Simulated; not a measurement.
# Leakage through MgO between Cr(100) and Cr(100): one more thickness

The current through thinner MgO barriers is known. What leaks through 5 layers at 0.25 V?

How it was computed: unnamed code, plane waves with PAW datasets, PBE; a slab with two metal leads whose outer parts are reservoirs, with density and current solved under bias (Landauer, 300 K). The MgO is strained to the lead's lattice, the interfaces are relaxed in a short slab (PBE+D3(BJ)), and bulk layers are laid on.

Results; the value marked ? is to be predicted:

```
layers of MgO  cell length (Å)  drop between the leads' cuts at 0.25 V (V)  current density at 0.25 V (A/m²)
            1            59.37                                       0.215                         3.15×10¹³
            2            61.54                                       0.247                         1.57×10¹²
            3            63.70                                       0.249                         1.07×10¹¹
            4            65.85                                       0.249                          5.26×10⁹
            5            68.00                                       0.249                                 ?
```

**Estimate by hand.**

Deep in a barrier the current should fall by a fixed factor for each layer; the steps shown give 20, 15 and 20 per layer. A straight line through ln J for 2, 3 and 4 layers has the slope −2.849 per layer, a factor of 17; with about 2.16 Å per layer that is β = 1.3 Å⁻¹. Then J = exp(33.832 − 2.849 × 5). Predicted: 3.21×10⁸ A/m².

What the run gave:

3.59×10⁸ A/m², so the prediction is 11 % too low. From 4 to 5 layers the current falls by 15 per layer, against the fitted 17.

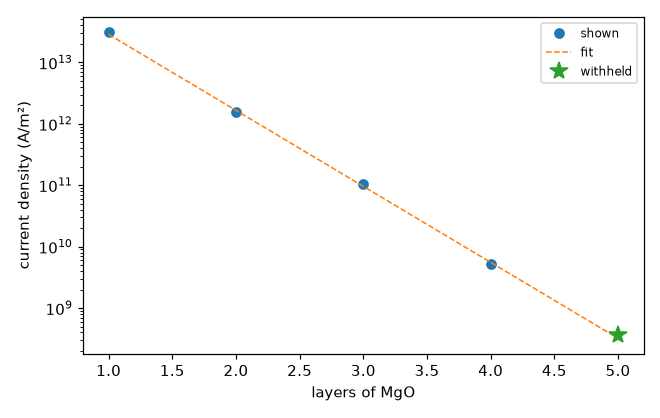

Current density against thickness.

**Limits.** On every other k-point the currents of these runs, at any bias, move by up to 24 %. A semilocal functional makes the barrier's gap too small; each thickness has its own relaxed interfaces. Cr ran without spin polarisation, though it orders magnetically.

Measured cost of this study's runs, whether or not they are used above (cutoff 420 eV), on shared hosts:

| run | level | formula | atoms | k-mesh | hardware | wall time |
| --- | --- | --- | --- | --- | --- | --- |
| relaxation of atoms | PBE+D3(BJ) | Mg3Cr8O3 | 14 | 9×9×1 | 4 threads of Arm Neoverse V1 | 2.2 min |
| SCF and current under bias | PBE | Mg3Cr31O3 | 37 | 7×7×1 | 4 threads of Arm Neoverse V1 | 35 min |
| relaxation of atoms | PBE+D3(BJ) | MgCr2O | 16 | 9×9×1 | 4 threads of Intel Xeon Platinum 8488C (Sapphire Rapids) | 72 s |
| SCF and current under bias | PBE | Mg4Cr31O4 | 39 | 7×7×1 | 4 threads of Intel Xeon Platinum 8488C (Sapphire Rapids) | 18 min |
| relaxation of atoms | PBE+D3(BJ) | Mg5Cr8O5 | 18 | 9×9×1 | 4 threads of Arm Neoverse V1 | 2.8 min |
| SCF and current under bias | PBE | Mg5Cr31O5 | 41 | 7×7×1 | 4 threads of Arm Neoverse V1 | 36 min |
| relaxation of atoms | PBE+D3(BJ) | MgCr4O | 12 | 9×9×1 | 4 threads of Arm Neoverse V1 | 87 s |
| SCF and current under bias | PBE | Mg2Cr31O2 | 35 | 7×7×1 | 4 threads of Arm Neoverse V1 | 43 min |
| relaxation of atoms | PBE+D3(BJ) | MgCr8O | 10 | 9×9×1 | 4 threads of Intel Xeon Platinum 8259CL at 2.50GHz (Skylake/Cascade Lake) | 78 s |
| SCF and current under bias | PBE | MgCr31O | 33 | 7×7×1 | 4 threads of Intel Xeon Platinum 8259CL at 2.50GHz (Skylake/Cascade Lake) | 26 min |

[Logs are printed without paths, hosts, clocks, repeated set-up lines and the standing remarks that a program may print on its own settings, such as how far it seeks lower states.]
